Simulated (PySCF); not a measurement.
## Geometry relaxation, with input and output: CH4BrClSi

CH4BrClSi, computed with PBE0-D3(BJ)/def2-SVP geometry optimisation, gas phase (PySCF 2.14.0).

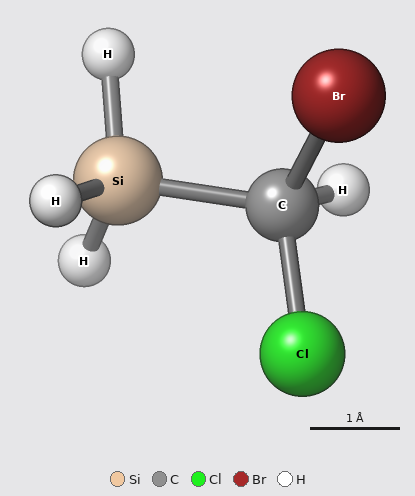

The input geometry (ball-and-stick view, seen at a tilt). Bond lengths as drawn: Br–C 1.97 Å, C–Cl 1.77 Å, C–H 1.10 Å, C–Si 1.90 Å and H–Si 1.44 to 1.48 Å.

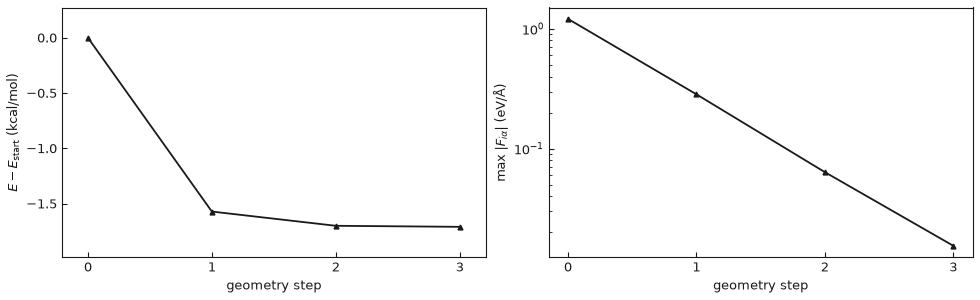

Progress of the relaxation, step by step (steps are counted from 0).

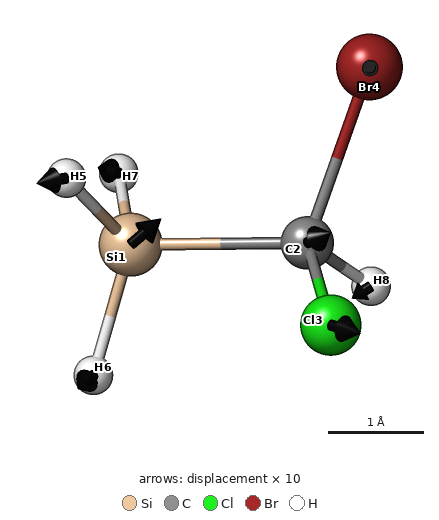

The starting structure with the displacements as black arrows, magnified 10 times (ball-and-stick view, seen at a tilt). The two geometries are laid on each other by the best rigid fit. After 3 geometry steps the energy has fallen by 1.71 kcal/mol. Largest force component: 1.2 eV/Å at the start, 0.015 eV/Å at the end. The atom that moves furthest after the best rigid fit is Si1 (0.044 Å). Largest moves by element: Si 0.044 Å, Cl 0.042 Å, C 0.039 Å, H 0.037 Å, Br 0.016 Å. Distances before and after: Si1–H6 1.436 → 1.492 Å, Si1–H5 1.451 → 1.488 Å, C2–Br4 1.970 → 1.946 Å, C2–Cl3 1.767 → 1.777 Å. Among the angles that change: Si1–C2–H8 116.7° → 113.1°, C2–Si1–H7 105.1° → 108.5°, H5–Si1–H6 113.9° → 110.7°. (Atoms are counted from 1 in the order of the input.)

These pictures come from the run below.

Input
```
{"job": {"xc": "PBE0", "basis": "def2-SVP", "d3": "d3bj", "grid": 1, "shake": 0.01, "kind": "geom"}, "charge": 0, "multiplicity": 1}
Si    -0.982270    -0.251270     0.004650
C      0.876550     0.119460    -0.173940
Cl     1.772310    -1.016480     0.840540
Br     1.265830     1.972970     0.367630
H     -1.324790    -0.036620     1.398230
H     -1.191830    -1.599060    -0.445030
H     -1.660170     0.745440    -0.860410
H      1.299500     0.046430    -1.184130
```

The first line tells a small driver script what to run in PySCF; the rest is the geometry in Å.

Run as:
```bash
OMP_NUM_THREADS=1 python <driver script> task.json out
```

Log
```
step   0  E = -3363.15127969  max force = 0.023579
step   1  E = -3363.15378383  max force = 0.005534
step   2  E = -3363.15398884  max force = 0.001242
step   3  E = -3363.15400379  max force = 0.000302
optimisation converged
```

Trajectory as extended XYZ (Å, eV, eV/Å), 4 frames, from step=0 to step=3
```
8
Properties=species:S:1:pos:R:3:forces:R:3 step=0 energy=-91516.00771
Si   -0.9823   -0.2513    0.0046    0.6212   1.2125  -0.4574
C     0.8766    0.1195   -0.1739    0.2887   0.3671   0.1531
Cl    1.7723   -1.0165    0.8405    0.1860  -0.2873   0.1608
Br    1.2658    1.9730    0.3676   -0.1800  -0.1987  -0.1047
H    -1.3248   -0.0366    1.3982   -0.2159  -0.0012   0.7016
H    -1.1918   -1.5991   -0.4450   -0.2667  -1.0480  -0.2997
H    -1.6602    0.7454   -0.8604   -0.2488  -0.0038  -0.1076
H     1.2995    0.0464   -1.1841   -0.1845  -0.0405  -0.0461
8
Properties=species:S:1:pos:R:3:forces:R:3 step=1 energy=-91516.07586
Si   -0.0206   -0.2389    0.2277   -0.0304  -0.2846   0.0661
C     1.8556    0.0496    0.0804    0.0365  -0.0795  -0.0076
Cl    2.7627   -1.0875    1.1172   -0.1669   0.1435  -0.1153
Br    2.2302    1.9045    0.5102    0.0614   0.0827   0.0558
H    -0.3998   -0.0437    1.6535   -0.0184   0.0213  -0.0129
H    -0.3067   -1.6437   -0.2071    0.0232   0.0743   0.0532
H    -0.7500    0.7039   -0.6649    0.0467   0.0685  -0.0097
H     2.2192   -0.0890   -0.9445    0.0480  -0.0263  -0.0296
8
Properties=species:S:1:pos:R:3:forces:R:3 step=2 energy=-91516.08144
Si   -0.0210   -0.2481    0.2315   -0.0165  -0.0638  -0.0030
C     1.8522    0.0544    0.0720    0.0144   0.0036  -0.0199
Cl    2.7435   -1.0820    1.1084   -0.0184   0.0012   0.0063
Br    2.2390    1.9100    0.5173    0.0063  -0.0145  -0.0046
H    -0.4027   -0.0436    1.6550   -0.0019   0.0138  -0.0059
H    -0.3049   -1.6510   -0.1950    0.0138   0.0109   0.0211
H    -0.7379    0.7031   -0.6650    0.0036   0.0212   0.0052
H     2.2224   -0.0876   -0.9517   -0.0012   0.0277   0.0007
8
Properties=species:S:1:pos:R:3:forces:R:3 step=3 energy=-91516.08184
Si   -0.0214   -0.2504    0.2319   -0.0042  -0.0074  -0.0131
C     1.8515    0.0550    0.0691   -0.0029   0.0074  -0.0085
Cl    2.7380   -1.0830    1.1067    0.0061  -0.0155   0.0084
Br    2.2409    1.9085    0.5177    0.0017   0.0001  -0.0012
H    -0.4017   -0.0403    1.6547   -0.0002   0.0092   0.0000
H    -0.3024   -1.6543   -0.1885    0.0034  -0.0043   0.0083
H    -0.7370    0.7030   -0.6643   -0.0025   0.0012   0.0056
H     2.2225   -0.0833   -0.9547   -0.0012   0.0093   0.0006
```

Summary

```tsv
quantity	value
outcome	converged
total energy	−3363.154004 hartree
dipole moment	1.46 D
point group	C1
hardware	1 CPU thread, shared host
wall time	16 s
peak memory	0.43 GiB
```

Hardware: one thread of Arm Neoverse V1. The machine was shared with other jobs.
